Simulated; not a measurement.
Single-point calculation, with input and output: RbErO2 (part 1 of 3)

- system: RbErO2 (4 atoms in the cell)
- method: DFT LDA+U+J, spin-orbit coupling, plane waves, PAW, U = 7 eV, J = 0.7 eV on Er atom 2 f

The structure was built on a prototype by a generator; it need not be a known phase. The run did not end well. It belongs to a series of runs on one base structure; here: spin-orbit coupling, direction held. Figures and captions count atoms from 1; the log counts them from 0 in places.

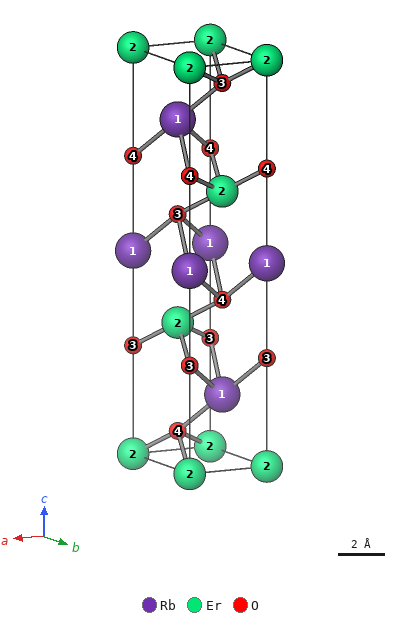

**Figure 1.** The structure (ball-and-stick view of the cell 3 times as large as that of the calculation, set on its symmetry axes, seen at an oblique angle; atoms are numbered from 1 in the order of the input). Near neighbours in the crystal (not all of them lie inside the picture): Rb has 6 O at 2.77 Å; Er has 6 O at 2.38 Å; O has 3 Er at 2.38 Å and 3 Rb at 2.77 Å.

Input:
```yaml
crystal:
  lattice:
    - [1.74355476, 1.00664181, 6.3297691]
    - [-1.74355476, 1.00664181, 6.3297691]
    - [0.0, -2.01328362, 6.3297691]
  atoms:
    - { symbol: Rb, position: [0.5, 0.5, 0.5] }
    - { symbol: Er, position: [0.0, 0.0, 0.0], spin: 3.0, spin_axis: [0.57735, 0.57735, 0.57735] }
    - { symbol: O, position: [0.2667, 0.2667, 0.2667] }
    - { symbol: O, position: [0.7333, 0.7333, 0.7333] }
basis:
  ecutwfc: 420
  ecutrho_ratio: 4
kpoints:
  mp_grid: { grid: [6, 6, 6] }
hamiltonian:
  xc: lda
  hubbard:
    sites:
      - { site: 1, l: f, u: 7.0, j: 0.7, starting_ns: [{ occupation_matrix: s1 }] }
    occupation_matrices:
      s1:
        spinor_matrix:
          - [[0.94338, 0.0], [0.0, 0.0], [0.0, 0.0], [0.0, 0.0], [0.0, 0.0], [0.0, 0.0], [-0.06808, 0.0], [0.03636, -0.03636], [0.0, 0.0], [0.0, 0.0], [0.0, 0.0], [0.0, 0.0], [0.0, 0.0], [0.09301, -0.09301]]
          - [[0.0, 0.0], [0.84221, 0.0], [0.0, 0.0], [0.0, 0.0], [-0.09656, 0.0], [0.0, 0.0], [0.0, 0.0], [0.0, 0.0], [0.17457, -0.17457], [0.0, 0.0], [0.0, 0.0], [0.13191, -0.13191], [0.0, 0.0], [0.0, 0.0]]
          - [[0.0, 0.0], [0.0, 0.0], [0.84233, 0.0], [-0.0966, 0.0], [0.0, 0.0], [0.0, 0.0], [0.0, 0.0], [0.0, 0.0], [0.0, 0.0], [0.17441, -0.17441], [0.13195, -0.13195], [0.0, 0.0], [0.0, 0.0], [0.0, 0.0]]
          - [[0.0, 0.0], [0.0, 0.0], [-0.0966, 0.0], [0.89692, 0.0], [0.0, 0.0], [0.0, 0.0], [0.0, 0.0], [0.0, 0.0], [0.0, 0.0], [0.13195, -0.13195], [0.09983, -0.09983], [0.0, 0.0], [0.0, 0.0], [0.0, 0.0]]
          - [[0.0, 0.0], [-0.09656, 0.0], [0.0, 0.0], [0.0, 0.0], [0.89703, 0.0], [0.0, 0.0], [0.0, 0.0], [0.0, 0.0], [0.13191, -0.13191], [0.0, 0.0], [0.0, 0.0], [0.09968, -0.09968], [0.0, 0.0], [0.0, 0.0]]
          - [[0.0, 0.0], [0.0, 0.0], [0.0, 0.0], [0.0, 0.0], [0.0, 0.0], [0.97, 0.0], [0.0, 0.0], [0.0, 0.0], [0.0, 0.0], [0.0, 0.0], [0.0, 0.0], [0.0, 0.0], [0.0, 0.0], [0.0, 0.0]]
          - [[-0.06808, 0.0], [0.0, 0.0], [0.0, 0.0], [0.0, 0.0], [0.0, 0.0], [0.0, 0.0], [0.79586, 0.0], [0.09301, -0.09301], [0.0, 0.0], [0.0, 0.0], [0.0, 0.0], [0.0, 0.0], [0.0, 0.0], [0.23788, -0.23788]]
          - [[0.03636, 0.03636], [0.0, 0.0], [0.0, 0.0], [0.0, 0.0], [0.0, 0.0], [0.0, 0.0], [0.09301, 0.09301], [0.87065, 0.0], [0.0, 0.0], [0.0, 0.0], [0.0, 0.0], [0.0, 0.0], [0.0, 0.0], [-0.25409, 0.0]]
          - [[0.0, 0.0], [0.17457, 0.17457], [0.0, 0.0], [0.0, 0.0], [0.13191, 0.13191], [0.0, 0.0], [0.0, 0.0], [0.0, 0.0], [0.49308, 0.0], [0.0, 0.0], [0.0, 0.0], [-0.36038, 0.0], [0.0, 0.0], [0.0, 0.0]]
          - [[0.0, 0.0], [0.0, 0.0], [0.17441, 0.17441], [0.13195, 0.13195], [0.0, 0.0], [0.0, 0.0], [0.0, 0.0], [0.0, 0.0], [0.0, 0.0], [0.49351, 0.0], [-0.3605, 0.0], [0.0, 0.0], [0.0, 0.0], [0.0, 0.0]]
          - [[0.0, 0.0], [0.0, 0.0], [0.13195, 0.13195], [0.09983, 0.09983], [0.0, 0.0], [0.0, 0.0], [0.0, 0.0], [0.0, 0.0], [0.0, 0.0], [-0.3605, 0.0], [0.69725, 0.0], [0.0, 0.0], [0.0, 0.0], [0.0, 0.0]]
          - [[0.0, 0.0], [0.13191, 0.13191], [0.0, 0.0], [0.0, 0.0], [0.09968, 0.09968], [0.0, 0.0], [0.0, 0.0], [0.0, 0.0], [-0.36038, 0.0], [0.0, 0.0], [0.0, 0.0], [0.69768, 0.0], [0.0, 0.0], [0.0, 0.0]]
          - [[0.0, 0.0], [0.0, 0.0], [0.0, 0.0], [0.0, 0.0], [0.0, 0.0], [0.0, 0.0], [0.0, 0.0], [0.0, 0.0], [0.0, 0.0], [0.0, 0.0], [0.0, 0.0], [0.0, 0.0], [0.97, 0.0], [0.0, 0.0]]
          - [[0.09301, 0.09301], [0.0, 0.0], [0.0, 0.0], [0.0, 0.0], [0.0, 0.0], [0.0, 0.0], [0.23788, 0.23788], [-0.25409, 0.0], [0.0, 0.0], [0.0, 0.0], [0.0, 0.0], [0.0, 0.0], [0.0, 0.0], [0.3201, 0.0]]
    ns_hold: { iters: 8 }
scf:
  occupations: { method: gaussian, width: 0.05 }
  lower_state_search: "off"
  max_iter: 150
output:
  forces: true
  stress: true
  eigenvalues: true
  populations: true
  hubbard: { sites: [{ site: 1, l: f }] }
magnetization:
  noncollinear: true
  spin_orbit: true
  spin_locking: { lock_directions: true }
```

Run as:
```bash
dft run input.yaml --threads 4 --pin off --max-ram 6144MiB --backend cpu --events-out ev --progress --plain --runs-dir out
```

Log:
```
Warning: output.stress: scf.convergence.dr2_threshold = 1e-7 eV (the SCF's general default) is looser than the 4e-10 eV advised for a printed stress (1e-10 eV for each atom of the cell: 4). What an SCF threshold leaves in a stress goes as its square root, and in the free energy as the threshold itself, and one threshold admits the most on a small cell: of the crystals measured, under no hybrid functional and no lock of the moments, on runs that ended without the residual-converged pass, on stresses that held no estimate of that error, the worst erred by over 100 MPa in a component at 1e-7 eV an atom and by under 5 at 1e-10. Set scf.convergence.dr2_threshold to 4e-10 eV or tighter. The threshold is an SCF's pass mark: one that does not reach it within its budget of iterations ends unconverged, or closes short of it on a stop that the run arms, and scf.convergence.dr2_threshold's page says what that costs each kind of run
Warning: output.stress: the lock of the moments that magnetization.spin_locking holds to the close lets an SCF meet its threshold on dr2 anywhere within the lock's freeze window, and the stress can move with the moments there: no threshold on dr2 bounds that. The window is the square root of the freeze energy over magnetization.spin_locking.lambda. Set magnetization.spin_locking.freeze_energy_tol to 1e-7 of magnetization.spin_locking.lambda or tighter (1e-7 eV at magnetization.spin_locking.lambda's default), and hold the SCF's own gates tight with it: the threshold on dr2 and, on a non-collinear run, whose gate on the magnetisation can be let go, scf.convergence.magnetization_residual_energy_tol, under 2e-7 eV over the cell's volume in cubic angstroms (a run under these bars is not thereby shown to hold its stress)
basis.fft_grid_basis auto: the FFT boxes are laid along the combinations [[1, 0, -1], [0, 1, -1], [0, 0, 1]] of the cell's own vectors, 3.487, 3.487 and 6.642 Å long. The dense box has 24×24×45 points. Along the cell's own vectors, as sized, it would have 45×45×45, 3.52 times as many. basis.fft_grid_basis: typed keeps the cell's own vectors: state it where this run's energies or levels are differenced outside the engine with another run's, or held beside a run that keeps those vectors.
Rb: projections on atomic orbitals take those of the free atom [Ar 3d10] 4s2 4p6 5s1, of charge +0.00 (hamiltonian.pseudopotentials.projection_atoms); the dataset's partial waves leave at most 8.4e-9 of an orbital's norm unspanned inside its sphere
Er: projections on atomic orbitals take those of the free atom [Kr 4d10] 4f12 5s2 5p6 5d0 6s2, of charge +0.00 (hamiltonian.pseudopotentials.projection_atoms); the dataset's partial waves leave at most 2.3e-4 of an orbital's norm unspanned inside its sphere
O: projections on atomic orbitals take those of the free atom [He] 2s2 2p4, of charge +0.00 (hamiltonian.pseudopotentials.projection_atoms); the dataset's partial waves leave at most 1.5e-11 of an orbital's norm unspanned inside its sphere
Engine: dft, aarch64-unknown-linux-gnu
Pseudopotentials: kind: paw_fr
Pseudopotential: Rb, paw_fr, valence charge 9, recommended cutoff 420 eV (normal), Rb.paw#standard-fr
Pseudopotential: Er, paw_fr, valence charge 22, recommended cutoff 420 eV (normal), Er.paw#standard-fr
Pseudopotential: O, paw_fr, valence charge 6, recommended cutoff 420 eV (normal), O.paw#standard-fr
Functional definition: SPW92
  exchange = slater_x
  correlation = pw_c
Crystal: 4 atoms, lattice volume = 66.658 Å³
Basis set: ecut = 420 eV, 1293 PW (Γ), FFT grids on a1−a3, a2−a3, a3
Bands: 52, of which v1, the nominal top of the filled ones, is band 43 counted from 1 (42 counted from 0)
Symmetry: 2 space group operations
Magnetic group: BNS 2.4 (UNI 4), of the structure as read, at distance tolerance 4.1e-5 Å
k-points: 112 of 216
Projection manifold: j_resolved (fully-relativistic pseudo-atomic orbitals)
Non-local potential: Rb, projectors of the file, l = 0: 3, l = 1: 4, l = 2: 4
Non-local potential: Er, projectors of the file, l = 0: 3, l = 1: 4, l = 2: 4, l = 3: 6
Non-local potential: O, projectors of the file, l = 0: 2, l = 1: 4, l = 2: 2
PAW form: soft (Blöchl's): semilocal exchange-correlation on the pseudo side does not see the compensation charge
PAW frozen core: Rb, regenerated for the run's functional, and the local potential with it (the file was generated under x = pbe(κ = 0.804, μ = 0.2195149727645171), c = pbe(β = 0.06672455060314922))
PAW frozen core: Er, regenerated for the run's functional, and the local potential with it (the file was generated under x = pbe(κ = 0.804, μ = 0.2195149727645171), c = pbe(β = 0.06672455060314922))
PAW frozen core: O, regenerated for the run's functional, and the local potential with it (the file was generated under x = pbe(κ = 0.804, μ = 0.2195149727645171), c = pbe(β = 0.06672455060314922))
PAW one-centre angular grid: Rb, 110 points (default); XC on 64 Gauss nodes
PAW one-centre angular grid: Er, 590 points (default); XC on 64 Gauss nodes
PAW one-centre angular grid: O, 110 points (default); XC on 64 Gauss nodes
Initial density: superposition of atomic densities (chi_scale 0.1, normalization cell, long waves kept (reshape's long-wave potential 0.06 eV rms))
Starting moments: Σ|m| = 3 μB on 1 of 4 sites
Initial wavefunctions: pseudopotential atomic-orbital guess
Functional: x = slater, c = lda
```

The run behind this (4 atoms in its input) was stopped at its time limit after 8.6 min of wall time on 4 threads of Arm Neoverse N1, with a peak memory of 1.4 GiB. The host was shared, and the program was a development build.
